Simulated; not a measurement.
# A correction line for B2PLYP/def2-TZVPP: atomisation energy

The atomisation energy (no zero-point term) in kJ/mol of 8 P-containing molecules: x at B2PLYP/def2-TZVPP, y at CCSD(T)/CBS estimate. Shapes, held fixed at every level: PBE0-D4/def2-TZVP. Flexible molecules stand in one conformer, not always the lowest. Programs: an electronic-structure code.

| molecule | x (kJ/mol) | y (kJ/mol) |
| --- | --- | --- |
| PH(SiH3)2 | 2777 | 2826 |
| P4O6 (phosphorus(iii) oxide) | 4357 | 4449 |
| AlH(CH3)2(PH3) | 4461 | 4515 |
| P(CH3)3 (trimethylphosphine) | 4718 | ? |
| BH(CH3)2(PH3) | 4763 | 4796 |
| P(CH3)3S (trimethylphosphine sulfide) | 5068 | 5129 |
| C4H11P (SMILES C=P(C)(C)C) | 5824 | 5881 |
| C10H23P (SMILES CC(C)P(C(C)C)C(C)(C)C) | 13202 | 13355 |

**Question.** Fit y = c + s·x to the known rows and predict y for P(CH3)3.

**Answer.** 
1. Means of the 7 rows: x = 5778.86, y = 5850.1.
2. Σ(Δx)² = 69411943, Σ(Δx·Δy) = 70124305, so the slope is 70124305/69411943 = 1.0103.
3. Intercept: 5850.1 − (1.0103) × 5778.86 = 11.7. The largest residual of the fit is 35.
4. P(CH3)3: 11.7 + 1.0103 × 4718 = 4778 kJ/mol.

CCSD(T)/CBS estimate gives 4761 kJ/mol, so the prediction is off by +17 kJ/mol, within the largest residual. Uncorrected, B2PLYP/def2-TZVPP misses it by -43 kJ/mol, and the other rows by 71 on average. The line overshoots: the miss goes from -43 to +17. C10H23P lies far out in x and weighs most in the slope. Left out in turn, the other rows are missed by 29 kJ/mol on average, so much of the error is systematic among these molecules. The CBS estimate extrapolates MP2 from def2-TZVPP and def2-QZVPP and adds CCSD(T) − MP2 in the triple-zeta set, cores frozen.

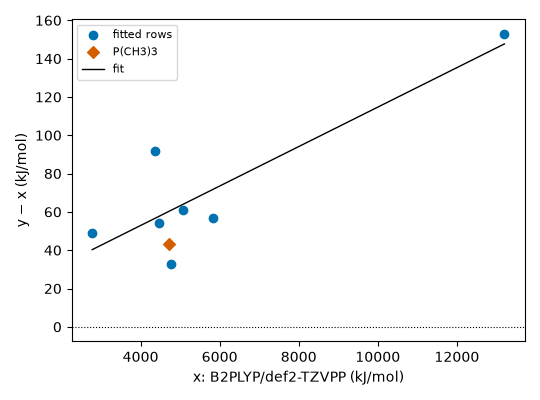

The correction y − x against x, with the fitted line and the withheld molecule.

Cost: 8 of the runs behind this (inputs of 10 to 34 atoms) took 2.8 to 9.5 s of wall time each (median 5.8 s), on 2 to 11 threads of AMD EPYC 7R13 or Arm Neoverse V1 (where recorded), plus one NVIDIA H100 GPU for 3 of the runs. Launch command of the longest: `dft run in.yaml --threads 4 --pin off --events-out ev --progress --plain --max-ram 10444MiB`. Some hosts and some GPUs were shared, and the program was a development build.
